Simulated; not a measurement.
# Sodium, beta-Sn type under BLYP: structure, energy and stiffness

What does BLYP give for sodium in the beta-Sn type structure? We relax it, solve it on a dense k-mesh, then scale the cell to 7 volumes from 88 to 112 % of the relaxed one and try a fit of the equation of state. Spin polarisation is left out. The k-meshes are 10×10×7 for the relaxation; 17×17×16 for the dense run; 11×11×11 for the volumes.

Method: DFT BLYP, plane waves (420 eV) with PAW, scalar-relativistic; the PAW data stem from PBE, with regenerated cores.

**1. The structure to begin with**

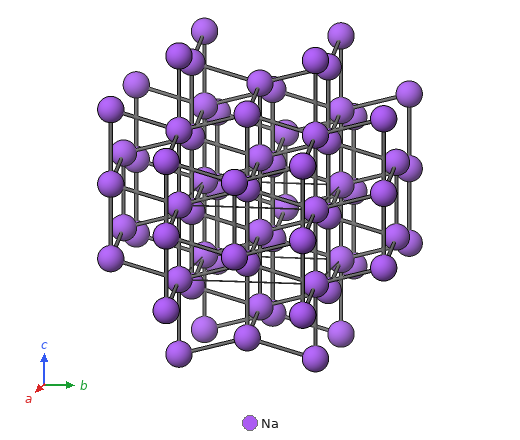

The structure, seen slightly off an axis (sodium purple). 1×1×2 conventional cells are drawn; the run uses a primitive one. Any atoms on the faces are drawn again on the opposite ones, and bonded neighbours outside are added.

Coordinates:

```cif
data_structure
_symmetry_space_group_name_H-M 'I4_1/amd:1'
_symmetry_Int_Tables_number 141
_cell_length_a 6.6197
_cell_length_b 6.6197
_cell_length_c 3.6143
_cell_angle_alpha 90.000
_cell_angle_beta 90.000
_cell_angle_gamma 90.000
_cell_volume 158.38
loop_
_atom_site_label
_atom_site_type_symbol
_atom_site_symmetry_multiplicity
_atom_site_Wyckoff_symbol
_atom_site_fract_x
_atom_site_fract_y
_atom_site_fract_z
_atom_site_occupancy
Na1 Na 4 a 0.00000 0.00000 0.00000 1
```

**2. Geometry optimisation**

Input file input.yaml:

```yaml
crystal:
  lattice:
    - [-3.3098293414, 3.3098293414, 1.8071668204]
    - [3.3098293414, -3.3098293414, 1.8071668204]
    - [3.3098293414, 3.3098293414, -1.8071668204]
  atoms:
    - { symbol: Na, position: [0.0, 0.0, 0.0] }
    - { symbol: Na, position: [0.75, 0.25, 0.5] }
hamiltonian:
  xc: blyp
  pseudopotentials:
    kind: paw
    paw:
      Na: "pseudopotentials/Na.paw"
basis:
  ecutwfc: 420
  fft_grid_basis: typed
kpoints:
  mp_grid: { grid: [10, 10, 7], shift: [0, 0, 0] }
magnetization:
  spin_polarized: false
scf:
  occupations: { method: fermi_dirac, width: 0.1 }
relax:
  max_steps: 60
  f_tol: 0.01
  cell: {}
```

What it wrote, cut to the lines that bear on the results:

```text
Warning: crystal.symmetry: narrowed to the stabiliser of the k-point mesh — unitary ops 16 → 4; excluded 12 operations that carry a point of the 10×10×7 mesh (shift [0, 0, 0]) off the mesh (the run samples exactly the mesh kpoints.mp_grid names, as under crystal.symmetry.detect: false, [...]
Warning: RAYON_NUM_THREADS=2 ignored (pool sized by the plan → 2); use --threads N
[...]
Pseudopotentials: kind: paw
Pseudopotential: Na, paw, valence charge 9, recommended cutoff 420 eV (normal), <dir>
Functional definition: BLYP
[...]
Crystal: 2 atoms, lattice volume = 79.190 Å³
Basis set: ecut = 420 eV, 1559 PW (Γ), exchange–correlation on 72×72×72 points (8 copies of the dense FFT grid, shifted against one another)
Bands: 13, of which v1, the nominal top of the filled ones, is band 9 counted from 1 (8 counted from 0)
Symmetry: 4 space group operations
k-points: 196 of 700
[...]
SCF iter   1: F=—  HF=-2978.601035 eV  |F-HF|=—  |Δ(HF+E_count)|=         —  Δρ=1.27e-3  dr2=1.73e-3  ethr=1.77e-3  ⟨swp⟩=4.3  Hψ=13058  notcnv=0
[...]
relax step   1: F+E_penalty+E_count = -2978.60344675 eV  Δ(F+E_penalty+E_count) = +0.000e0 eV  max|allowed force component| = 6.777e-6 eV/Å  Δτ_max = 0.0000 Å  P = -0.027 GPa  Ω = 79.190 Å³  (7 SCF iters, dr2 threshold 1.00e-7 eV, accepted)
[...]
relax step   6: F+E_penalty+E_count = -2978.63711085 eV  Δ(F+E_penalty+E_count) = -7.508e-3 eV  max|allowed force component| = 2.073e-3 eV/Å  Δτ_max = 0.0006 Å  P = +0.084 GPa  Ω = 74.882 Å³  energy of the carried Pulay correction = +6.324e-5 eV  (5 SCF iters, dr2 threshold 2.00e-7 eV, accepted)
[...]
relax step  21: F+E_penalty+E_count = -2978.72481243 eV  Δ(F+E_penalty+E_count) = -2.228e-4 eV  max|allowed force component| = 8.690e-5 eV/Å  Δτ_max = 0.0026 Å  P = -0.001 GPa  Ω = 74.931 Å³  energy of the carried Pulay correction = -5.893e-5 eV  (4 SCF iters, dr2 threshold 2.25e-8 eV, accepted)
[...]
relax step  22: F+E_penalty+E_count = -2978.72532617 eV  Δ(F+E_penalty+E_count) = -5.137e-4 eV  max|allowed force component| = 9.323e-5 eV/Å  Δτ_max = 0.0000 Å  P = +0.021 GPa  Ω = 74.931 Å³  stress off target by 3.30e-2 GPa  SCF on the basis re-selected at this cell (its energy is not [...]
SCF converged after 8 iterations
Free energy (F): -2978.725326 eV
[...]
E sigma→0 (E₀):  -2978.711113 eV
Entropy (-TS):   -0.028426 eV (-14.213 meV/atom)
Fermi energy:    2.134673 eV
[...]
--- Forces (eV/Å), atoms counted from 1 ---
  atom   1  Na    -0.00009323     0.00009323    -0.00000000
  atom   2  Na     0.00009323    -0.00009323     0.00000000
[...]
--- Stress (GPa, compression-positive) ---
        0.016203      -0.012093       0.006427
       -0.012093       0.016203       0.006427
        0.006427       0.006427       0.030174
  P = ⅓ Tr σ = 0.0209 GPa (0.209 kbar)
--- Relaxed structure (20 steps of the walk, 19 accepted, 2 SCFs on fresh bases) ---
  F+E_penalty+E_count = -2978.72532617 eV   max|allowed force component| = 9.323e-5 eV/Å   (the final SCF, on the basis selected at the relaxed cell)
  cell:  # Å, volume = 74.9314 Å³
    - [-4.433157191637684, 4.439252138511647, 1.8268816196610511]
    - [4.439252138511647, -4.433157191637684, 1.8268816196610511]
    - [2.308406385259231, 2.308406385259231, -1.815718713298454]
  atoms:
    - { symbol: Na, position: [0.0001392635331671937, -0.00013926353316719376, -5.420995580149197e-20] }
    - { symbol: Na, position: [0.7498607364668328, 0.2501392635331672, 0.49999999999999983] }
```

It took 48 s on 2 threads of Intel Xeon 6975P-C (Granite Rapids), shared host; peak memory 0.56 GiB.

Step by step:

| step | energy change (meV/atom) | largest force (eV/Å) | pressure (GPa) | volume (Å³/atom) | accepted |
| --- | --- | --- | --- | --- | --- |
| 1 | 0.00 | 0.0000 | -0.03 | 39.595 | yes |
| 2 | -0.14 | 0.0001 | -0.02 | 39.570 | yes |
| 3 | -2.37 | 0.0012 | 0.07 | 39.056 | yes |
| 4 | -2.87 | 0.0011 | 0.15 | 38.566 | yes |
| 5 | -13.08 | 0.0013 | 0.12 | 38.022 | yes |
| 6 | -16.83 | 0.0021 | 0.08 | 37.441 | yes |
| 7 | -23.33 | 0.0015 | -0.02 | 36.629 | yes |
| 8 | -32.02 | 0.0013 | -0.01 | 35.711 | yes |
| 9 | -37.01 | 0.0008 | 0.16 | 35.480 | yes |
| 10 | -38.00 | 0.0018 | -0.04 | 35.999 | yes |
| 11 | -38.09 | 0.0004 | 0.00 | 35.862 | yes |
| 12 | -38.13 | 0.0004 | 0.02 | 35.721 | yes |
| 13 | -38.18 | 0.0007 | 0.03 | 35.635 | yes |
| 14 | -38.22 | 0.0006 | 0.03 | 35.571 | yes |
| 15 | -38.25 | 0.0000 | 0.01 | 35.691 | yes |
| 16 | -48.44 | 0.0000 | 0.44 | 35.691 | yes |
| 17 | -52.54 | 0.0104 | 0.38 | 35.909 | yes |
| 18 | -59.19 | 0.0021 | 0.14 | 36.858 | yes |
| 19 | -58.95 | 0.0070 | 0.08 | 37.092 | no |
| 20 | -60.57 | 0.0000 | 0.03 | 37.312 | yes |
| 21 | -60.68 | 0.0001 | 0.00 | 37.466 | yes |
| 22 | -60.94 | 0.0001 | 0.02 | 37.466 | yes |

Steps that repeat a cell are solved on a basis chosen anew, so their changes of energy are no gain of the relaxation.

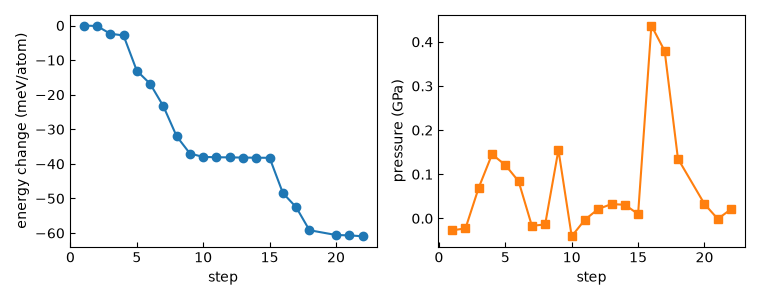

Energy and pressure over the accepted steps.

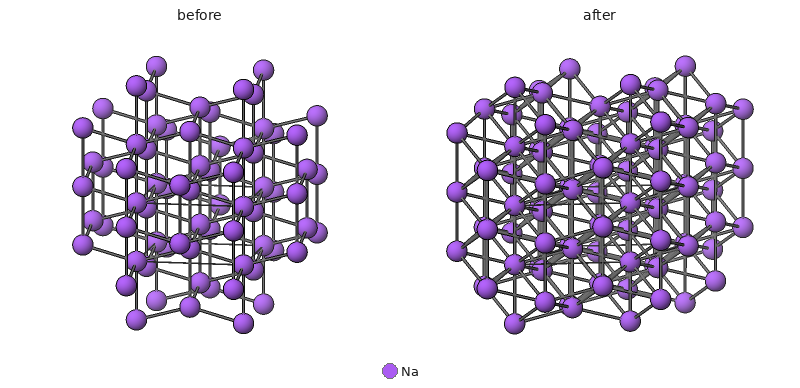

Before and after, at one scale. The cells drawn are those of the first picture.

The cell of the run, before and after:

|  | before | after | change |
| --- | --- | --- | --- |
| a (Å) | 5.018 | 6.534 | +30.2 % |
| b (Å) | 5.018 | 6.534 | +30.2 % |
| c (Å) | 5.018 | 3.736 | -25.6 % |
| α (°) | 97.45 | 97.78 | +0.3 % |
| β (°) | 97.45 | 97.78 | +0.3 % |
| γ (°) | 137.78 | 147.53 | +7.1 % |
| volume (Å³/atom) | 39.595 | 37.466 | -5.4 % |
| shortest distance (Å) | 3.431 | 3.653 | +6.5 % |
| space group (spins left aside) | I4_1/amd | C2/c | changed |

**3. Dense single point**

Input file input.yaml:

```yaml
crystal:
  lattice:
    - [-4.4331571916, 4.4392521385, 1.8268816197]
    - [4.4392521385, -4.4331571916, 1.8268816197]
    - [2.3084063853, 2.3084063853, -1.8157187133]
  atoms:
    - { symbol: Na, position: [0.0001392635, 0.9998607365, 1.0] }
    - { symbol: Na, position: [0.7498607365, 0.2501392635, 0.5] }
hamiltonian:
  xc: blyp
  pseudopotentials:
    kind: paw
    paw:
      Na: "pseudopotentials/Na.paw"
basis:
  ecutwfc: 420
  fft_grid_basis: typed
kpoints:
  mp_grid: { grid: [17, 17, 16], shift: [0, 0, 0] }
magnetization:
  spin_polarized: false
scf:
  occupations: { method: fermi_dirac, width: 0.1 }
```

What it wrote, cut to the lines that bear on the results:

```text
Warning: RAYON_NUM_THREADS=2 ignored (pool sized by the plan → 2); use --threads N
[...]
Pseudopotentials: kind: paw
Pseudopotential: Na, paw, valence charge 9, recommended cutoff 420 eV (normal), <dir>
Functional definition: BLYP
[...]
Crystal: 2 atoms, lattice volume = 74.931 Å³
Basis set: ecut = 420 eV, 1467 PW (Γ), exchange–correlation on 90×90×50 points (8 copies of the dense FFT grid, shifted against one another)
Bands: 13, of which v1, the nominal top of the filled ones, is band 9 counted from 1 (8 counted from 0)
Symmetry: 4 space group operations
Space group: C2/c (ITA 15), of the structure as read, at distance tolerance 4.2e-5 Å
k-points: 1233 of 4624
[...]
SCF iter   1: F=—  HF=-2978.720064 eV  |F-HF|=—  |Δ(HF+E_count)|=         —  Δρ=1.02e-3  dr2=8.62e-4  ethr=1.77e-3  ⟨swp⟩=4.3  Hψ=82186  notcnv=0
[...]
SCF iter   7: F=-2978.721054 eV  HF=-2978.721054 eV  |F-HF|=3.90e-8  |Δ(HF+E_count)|=   1.85e-6  Δρ=1.21e-5  dr2=6.13e-8  ethr=5.56e-10  ⟨swp⟩=1.0  Hψ=48233  notcnv=0
[...]
SCF converged after 7 iterations
Free energy (F): -2978.721054 eV
[...]
E sigma→0 (E₀):  -2978.705435 eV
Entropy (-TS):   -0.031237 eV (-15.619 meV/atom)
Fermi energy:    2.118293 eV
[...]
```

It took 12 s on 2 threads of Intel Xeon 6975P-C (Granite Rapids), shared host; peak memory 1.2 GiB.

**4. At 88 % of the relaxed volume**

Input file input.yaml:

```yaml
crystal:
  lattice:
    - [-4.2482234795, 4.2540641694, 1.7506713738]
    - [4.2540641694, -4.2482234795, 1.7506713738]
    - [2.2121088385, 2.2121088385, -1.7399741395]
  atoms:
    - { symbol: Na, position: [0.0001392635, 0.9998607365, 1.0] }
    - { symbol: Na, position: [0.7498607365, 0.2501392635, 0.5] }
hamiltonian:
  xc: blyp
  pseudopotentials:
    kind: paw
    paw:
      Na: "pseudopotentials/Na.paw"
basis:
  ecutwfc: 420
  fft_grid_basis: typed
kpoints:
  mp_grid: { grid: [11, 11, 11], shift: [0, 0, 0] }
magnetization:
  spin_polarized: false
scf:
  occupations: { method: fermi_dirac, width: 0.1 }
  lower_state_search: "off"
output:
  stress: true
  write_density: true
  write_potential: true
  elf: true
  volumetric_format: npy
```

What it wrote:

```text
Warning: RAYON_NUM_THREADS=2 ignored (pool sized by the plan → 2); use --threads N
Engine: dft, x86_64-unknown-linux-gnu
Pseudopotentials: kind: paw
Pseudopotential: Na, paw, valence charge 9, recommended cutoff 420 eV (normal), <dir>
Functional definition: BLYP
  parameter beta = 0.0042
  parameter a = 0.04918
  parameter b = 0.132
  parameter c = 0.2533
  parameter d = 0.349
  exchange = b88_x(beta = beta)
  correlation = lyp_c(a = a, b = b, c = c, d = d)
Crystal: 2 atoms, lattice volume = 65.940 Å³
Basis set: ecut = 420 eV, 1275 PW (Γ), exchange–correlation on 90×90×48 points (8 copies of the dense FFT grid, shifted against one another)
Bands: 13, of which v1, the nominal top of the filled ones, is band 9 counted from 1 (8 counted from 0)
Symmetry: 4 space group operations
Space group: C2/c (ITA 15), of the structure as read, at distance tolerance 4.0e-5 Å
k-points: 366 of 1331
Non-local potential: Na, projectors of the file, l = 0: 3, l = 1: 2, l = 2: 1
PAW form: soft (Blöchl's): semilocal exchange-correlation on the pseudo side does not see the compensation charge
PAW frozen core: Na, regenerated for the run's functional, and the local potential with it (the file was generated under x = pbe(κ = 0.804, μ = 0.2195149727645171), c = pbe(β = 0.06672455060314922))
PAW one-centre angular grid: Na, 110 points (default); XC on 96 Gauss nodes
Initial density: superposition of atomic densities (neutral atoms: chi_scale 0, normalization atom), corrected by the library's trained network
Initial wavefunctions: pseudopotential atomic-orbital guess
Functional: x = b88, c = lyp
SCF iter   1: F=—  HF=-2978.689096 eV  |F-HF|=—  |Δ(HF+E_count)|=         —  Δρ=1.07e-3  dr2=7.39e-4  ethr=1.77e-3  ⟨swp⟩=4.6  Hψ=24494  notcnv=0
preconditioner: auto → Kerker (q_TF=auto, 2.197 Å⁻¹)  [metal: Δε(μ)=0.005 eV  Ē_g=5.172 eV  σ=0.100 eV  W_gap=0.01  n_scr=14 (ndim 8)  ℏωp=6.5 eV  f_vac=0.000  D(μ)=0.89/eV (n_scr^D=2)]
SCF iter   2: F=—  HF=-2978.689034 eV  |F-HF|=—  |Δ(HF+E_count)|=   6.22e-5  Δρ=8.18e-4  dr2=4.39e-4  ethr=4.11e-6  ⟨swp⟩=2.2  Hψ=10910  notcnv=0
SCF iter   3: F=—  HF=-2978.689619 eV  |F-HF|=—  |Δ(HF+E_count)|=   5.85e-4  Δρ=4.88e-4  dr2=1.22e-4  ethr=2.44e-6  ⟨swp⟩=2.0  Hψ=7388  notcnv=0
SCF iter   4: F=—  HF=-2978.689649 eV  |F-HF|=—  |Δ(HF+E_count)|=   3.05e-5  Δρ=2.68e-4  dr2=3.37e-5  ethr=6.80e-7  ⟨swp⟩=2.9  Hψ=8328  notcnv=0
SCF iter   5: F=—  HF=-2978.689688 eV  |F-HF|=—  |Δ(HF+E_count)|=   3.91e-5  Δρ=2.08e-4  dr2=1.07e-5  ethr=1.87e-7  ⟨swp⟩=2.0  Hψ=8228  notcnv=0
SCF iter   6: F=—  HF=-2978.689680 eV  |F-HF|=—  |Δ(HF+E_count)|=   8.05e-6  Δρ=7.90e-5  dr2=1.64e-6  ethr=5.92e-8  ⟨swp⟩=2.1  Hψ=8062  notcnv=0
SCF iter   7: F=-2978.689679 eV  HF=-2978.689679 eV  |F-HF|=1.51e-8  |Δ(HF+E_count)|=   1.08e-6  Δρ=9.18e-6  dr2=3.20e-8  ethr=5.56e-10  ⟨swp⟩=5.8  Hψ=28622  notcnv=0
SCF 1 converged in 7 iterations: F = -2978.689679 eV  dr2 = 3.20e-8
SCF converged after 7 iterations
Free energy (F): -2978.689679 eV
Harris-Foulkes:  -2978.689679 eV  (|F-HF|=1.51e-8)
Internal energy: -2978.660408 eV  (E = F + TS)
E sigma→0 (E₀):  -2978.675043 eV
Entropy (-TS):   -0.029272 eV (-14.636 meV/atom)
Fermi energy:    2.719518 eV
--- Per-component energies (eV) ---
  E_band       = -470.381630
  E_kinetic    = 240.562440
  E_local      = -2814.877918  (includes V_loc(G=0)·N_el)
  E_nonlocal   = 226.848377
  E_hartree    = 1027.358405
  E_xc         = -75.862564
  E_vxc        = -97.654537  (∫ρ·V_xc dr)
  E_paw        = -533.395605  (= ΣΔE_a)
  E_vpaw       = -79.985728  (= ΣTr[D̂ρ^β])
  E_aug_tail   = -0.000043  (compensation charges beyond the density's cutoff)
  E_ewald      = -1049.298505
  E_core_change = 0.005006  (= ΣΔE_core)
  E_smearing   = -0.029272  (= −TS)
  E_closure    = -0.000000  (closes the sum)
  Σ components = -2978.689679   (vs F -2978.689679, Δ=0.00e0)
--- Stress (GPa, compression-positive) ---
        1.252639       0.099014      -0.013223
        0.099014       1.252639      -0.013223
       -0.013223      -0.013223       1.058335
  P = ⅓ Tr σ = 1.1879 GPa (11.879 kbar)
--- Band table (eV; the first three rows and the last of 366) ---
  k-point 0: bands = ["-50.4937", "-50.4904", "-22.6192", "-22.5743", "-22.5654", "-22.5653", "-22.5651", "-22.5647", "-0.8466", "3.1638", "3.4822", "13.3329", "13.7645"]
  k-point 1: bands = ["-50.4934", "-50.4903", "-22.6177", "-22.5774", "-22.5688", "-22.5676", "-22.5657", "-22.5639", "-0.7150", "3.2781", "3.6114", "11.3488", "13.4977"]
  k-point 2: bands = ["-50.4928", "-50.4900", "-22.6134", "-22.5857", "-22.5783", "-22.5713", "-22.5675", "-22.5641", "-0.3224", "3.6216", "3.9919", "9.1820", "12.3988"]
  k-point 365: bands = ["-50.4899", "-50.4898", "-22.6186", "-22.6182", "-22.5791", "-22.5781", "-22.5740", "-22.5738", "3.1601", "3.5012", "4.5946", "4.9302", "10.2093"]
```

Run time: 5.4 s. Hardware: 2 threads of Intel Xeon 6975P-C (Granite Rapids), shared host; peak memory 0.61 GiB.

Axes a, b and c in the maps are those of this run's conventional cell (a, b, c = 3.501, 12.024, 3.580 Å).

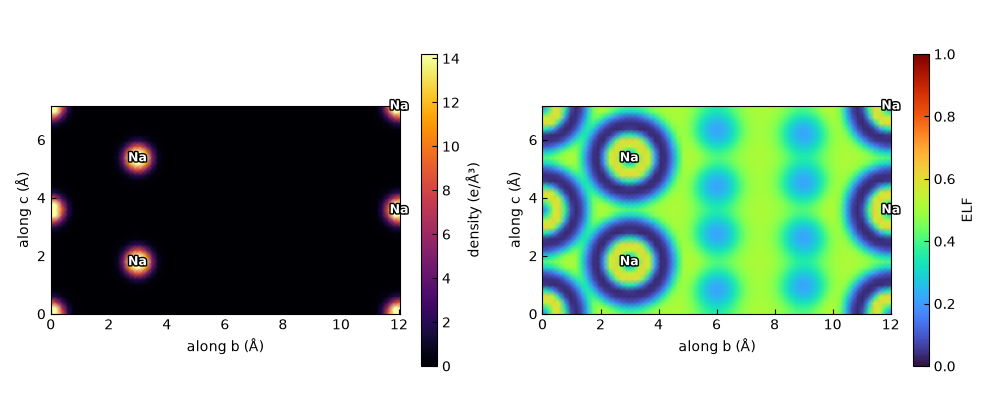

Density (left) and ELF (right) in a lattice plane of the grid's cell (edges 12.02 and 3.58 Å, at 0.000 of the third edge), which holds Na. Only atoms in the plane are labelled; the density scale stops at 14.20 e/Å³. Both are smooth fields of the valence electrons: close to the nuclei they are not physical.

The highest ELF values outside the cores: 0.53 between the atoms, 2.1 Å from Na.

**5. At 92 % of the relaxed volume**

input.yaml: that of step 4 with these lines changed.

```diff
@@ -2,5 +2,5 @@
   lattice:
-    - [-4.2482234795, 4.2540641694, 1.7506713738]
-    - [4.2540641694, -4.2482234795, 1.7506713738]
-    - [2.2121088385, 2.2121088385, -1.7399741395]
+    - [-4.3116391495, 4.3175670267, 1.7768046501]
+    - [4.3175670267, -4.3116391495, 1.7768046501]
+    - [2.2451302567, 2.2451302567, -1.7659477321]
   atoms:
@@ -26,5 +26 @@
   stress: true
-  write_density: true
-  write_potential: true
-  elf: true
-  volumetric_format: npy
```

What it wrote, cut to the lines that bear on the results:

```text
Warning: RAYON_NUM_THREADS=2 ignored (pool sized by the plan → 2); use --threads N
[...]
Pseudopotentials: kind: paw
Pseudopotential: Na, paw, valence charge 9, recommended cutoff 420 eV (normal), <dir>
Functional definition: BLYP
[...]
Crystal: 2 atoms, lattice volume = 68.937 Å³
Basis set: ecut = 420 eV, 1329 PW (Γ), exchange–correlation on 90×90×50 points (8 copies of the dense FFT grid, shifted against one another)
Bands: 13, of which v1, the nominal top of the filled ones, is band 9 counted from 1 (8 counted from 0)
Symmetry: 4 space group operations
Space group: C2/c (ITA 15), of the structure as read, at distance tolerance 4.1e-5 Å
k-points: 366 of 1331
[...]
SCF iter   1: F=—  HF=-2978.706750 eV  |F-HF|=—  |Δ(HF+E_count)|=         —  Δρ=1.04e-3  dr2=7.58e-4  ethr=1.77e-3  ⟨swp⟩=4.5  Hψ=24470  notcnv=0
[...]
SCF iter   7: F=-2978.707411 eV  HF=-2978.707411 eV  |F-HF|=3.50e-8  |Δ(HF+E_count)|=   1.44e-6  Δρ=1.13e-5  dr2=4.70e-8  ethr=5.56e-10  ⟨swp⟩=2.7  Hψ=18065  notcnv=0
[...]
SCF converged after 7 iterations
Free energy (F): -2978.707411 eV
[...]
E sigma→0 (E₀):  -2978.692413 eV
Entropy (-TS):   -0.029997 eV (-14.999 meV/atom)
Fermi energy:    2.505011 eV
[...]
--- Stress (GPa, compression-positive) ---
        0.781121       0.083999      -0.011893
        0.083999       0.781121      -0.011893
       -0.011893      -0.011893       0.608287
  P = ⅓ Tr σ = 0.7235 GPa (7.235 kbar)
```

Wall time 4.1 s (2 threads of Intel Xeon 6975P-C (Granite Rapids), shared host); peak memory 0.61 GiB.

**6. At 96 % of the relaxed volume**

input.yaml: that of step 5 with these lines changed.

```diff
@@ -2,5 +2,5 @@
   lattice:
-    - [-4.3116391495, 4.3175670267, 1.7768046501]
-    - [4.3175670267, -4.3116391495, 1.7768046501]
-    - [2.2451302567, 2.2451302567, -1.7659477321]
+    - [-4.3732423174, 4.37925489, 1.8021910035]
+    - [4.37925489, -4.3732423174, 1.8021910035]
+    - [2.2772078799, 2.2772078799, -1.7911789657]
   atoms:
```

What it wrote, cut to the lines that bear on the results:

```text
Warning: RAYON_NUM_THREADS=2 ignored (pool sized by the plan → 2); use --threads N
[...]
Pseudopotentials: kind: paw
Pseudopotential: Na, paw, valence charge 9, recommended cutoff 420 eV (normal), <dir>
Functional definition: BLYP
[...]
Crystal: 2 atoms, lattice volume = 71.934 Å³
Basis set: ecut = 420 eV, 1393 PW (Γ), exchange–correlation on 90×90×50 points (8 copies of the dense FFT grid, shifted against one another)
Bands: 13, of which v1, the nominal top of the filled ones, is band 9 counted from 1 (8 counted from 0)
Symmetry: 4 space group operations
Space group: C2/c (ITA 15), of the structure as read, at distance tolerance 4.2e-5 Å
k-points: 366 of 1331
[...]
SCF iter   1: F=—  HF=-2978.716470 eV  |F-HF|=—  |Δ(HF+E_count)|=         —  Δρ=1.03e-3  dr2=7.96e-4  ethr=1.77e-3  ⟨swp⟩=4.4  Hψ=24451  notcnv=0
[...]
SCF iter   7: F=-2978.717269 eV  HF=-2978.717269 eV  |F-HF|=4.71e-8  |Δ(HF+E_count)|=   1.73e-6  Δρ=1.26e-5  dr2=5.94e-8  ethr=5.56e-10  ⟨swp⟩=2.8  Hψ=18079  notcnv=0
[...]
SCF converged after 7 iterations
Free energy (F): -2978.717269 eV
[...]
E sigma→0 (E₀):  -2978.701912 eV
Entropy (-TS):   -0.030715 eV (-15.358 meV/atom)
Fermi energy:    2.308895 eV
[...]
--- Stress (GPa, compression-positive) ---
        0.394152       0.070175      -0.010677
        0.070175       0.394152      -0.010677
       -0.010677      -0.010677       0.240742
  P = ⅓ Tr σ = 0.3430 GPa (3.430 kbar)
```

It took 4.5 s on 2 threads of Intel Xeon 6975P-C (Granite Rapids), shared host; peak memory 0.63 GiB.

(Part 1 of 2 ends here.)
